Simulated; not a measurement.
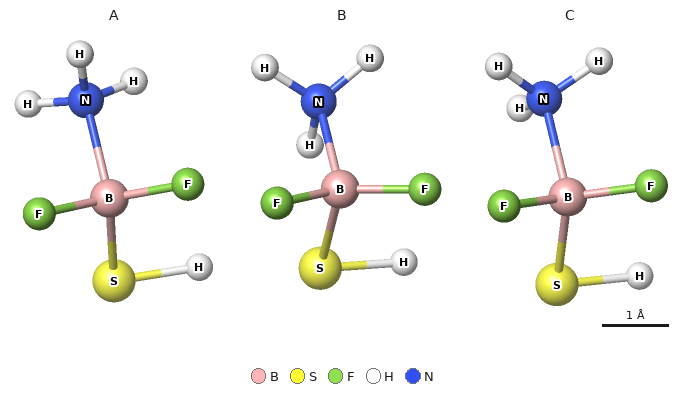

3 geometries from one relaxation of BNH4SF2 (started from a transition state, displaced along its imaginary mode), in shuffled order. The picture is a ball-and-stick view, seen from a free direction.

Computed with RKS PBE0-D4/def2-TZVP. (force threshold 0.005 eV/Å; at most 200 steps)

Question: Order the frames from highest to lowest energy.

Answer: B, C, A. They are steps 0, 8, 19, at +0.756 eV, +0.046 eV relative to the last. An H atom moves most after the best rigid fit: 1.06 Å. Largest moves by element: H 1.06 Å, S 0.39 Å, F 0.36 Å, B 0.23 Å, N 0.08 Å. Some distances before and after: H–S 1.881 → 2.995 Å, B–S 2.086 → 1.905 Å, B–N 1.613 → 1.667 Å, B–F 1.354 → 1.371 Å. Among the angles between lasting bonds that change: B–N–H 83.5° → 109.5°, S–B–N 91.1° → 107.4°, H–N–H 118.9° → 108.2°. Groups turn about B–N by about 60°. Over 18 accepted moves (19 points after the start) the energy falls by 0.756 eV. Largest force component: 2.9 eV/Å at the start, 0.0032 eV/Å at the end. The line search rejected the trial step at point 13 of the run. Cost: 42 s on 4 threads of Arm Neoverse V2, with other jobs on the host.
